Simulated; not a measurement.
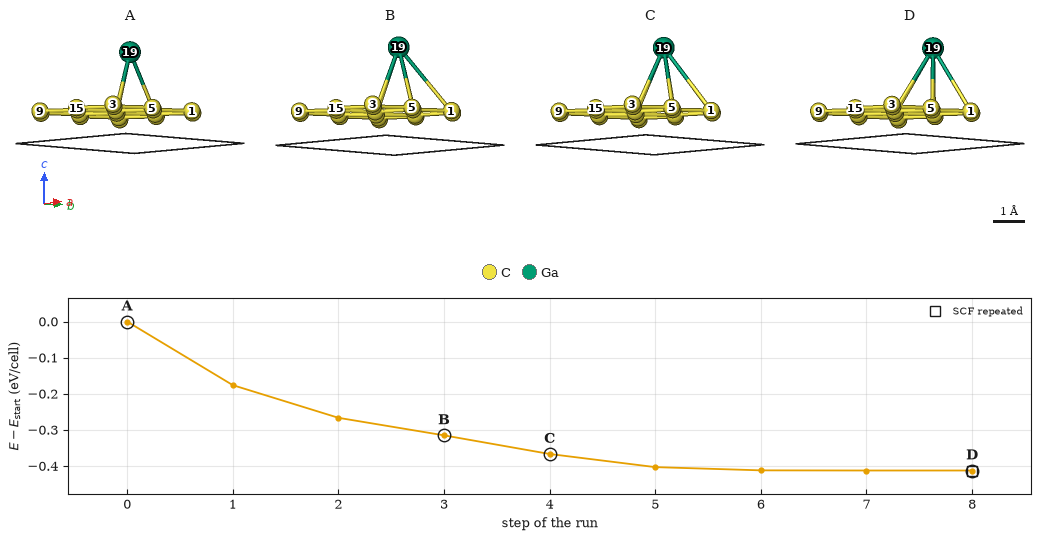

Frames of a relaxation of a slab of composition GaC$_{18}$, marked on the history of the run. A ball-and-stick model of the cell of the calculation, outlined in the plane, without the vacuum (origin shifted), seen from a free direction.

It is Ga on graphene monolayer, set down by a guess. The run was meant to prepare an end point of a later path (adatom hop) calculation, from a guessed geometry; whether the relaxed structure still is that end point isn't judged here.

Level of theory: DFT LDA, scalar-relativistic, plane waves, PAW. (plane-wave cutoff 420 eV; k-point mesh 2 × 2 × 1; occupations gaussian; smearing width 0.02 eV; collinear spin; atoms relaxed in a fixed cell; force threshold 0.03 eV/Å; at most 60 steps)

What happens along the run?

Answer. Over 7 accepted moves (8 points after the start) the energy falls by 0.412 eV per cell of the calculation. Largest force component: 2.3 eV/Å at the start, 0.017 eV/Å at the end. 1 step only repeated the SCF at the same geometry. The largest move relative to the structure's centre is that of the Ga atom, 0.89 Å at 83° to the normal (+c side). By element the largest moves are Ga 0.89 Å, C 0.06 Å. The lattice vectors keep their values. Among the contacts that change: C–Ga 3.070 → 2.529 Å, C–Ga 2.031 → 2.530 Å, C–Ga 2.851 → 2.529 Å, C–Ga 2.328 → 2.530 Å. The program noted that the starting moments weren't kept. From step 0 to 3: the Ga atom moves most (0.36 Å), energy −0.315 eV per cell of the calculation. From step 3 to 4: the Ga atom moves most (0.20 Å), energy −51.6 meV per cell of the calculation. From step 4 to 8: the Ga atom moves most (0.36 Å), energy −45.7 meV per cell of the calculation.

```json
{"step": "0", "E − E(0), meV/atom": "0.00", "largest force component, eV/Å": "2.3028", "note": ""}
{"step": "1", "E − E(0), meV/atom": "-9.26", "largest force component, eV/Å": "1.1176", "note": ""}
{"step": "2", "E − E(0), meV/atom": "-14.02", "largest force component, eV/Å": "0.2012", "note": ""}
{"step": "3", "E − E(0), meV/atom": "-16.58", "largest force component, eV/Å": "0.2097", "note": ""}
{"step": "4", "E − E(0), meV/atom": "-19.30", "largest force component, eV/Å": "0.1693", "note": ""}
{"step": "5", "E − E(0), meV/atom": "-21.21", "largest force component, eV/Å": "0.0868", "note": ""}
{"step": "6", "E − E(0), meV/atom": "-21.68", "largest force component, eV/Å": "0.0848", "note": ""}
{"step": "7", "E − E(0), meV/atom": "-21.70", "largest force component, eV/Å": "0.0168", "note": ""}
{"step": "8", "E − E(0), meV/atom": "-21.70", "largest force component, eV/Å": "0.0168", "note": "same geometry, SCF repeated"}
```

Limits of the set-up: the k-point mesh may be coarse for a cell with partly filled bands; the periodic images lie only 7.4 Å apart, so the values are limited by the cell's size.

The LDA relaxation behind this (19 atoms in its input) needed 36 s on 2 threads of Intel Xeon Platinum 8581C (Emerald Rapids), with a peak memory of 0.97 GiB. Launch command: `dft run input.yaml --threads 2 --pin off --max-ram 5120MiB --backend cpu --events-out ev --progress --plain --runs-dir out`. The host was shared with other jobs. The program was a development build.
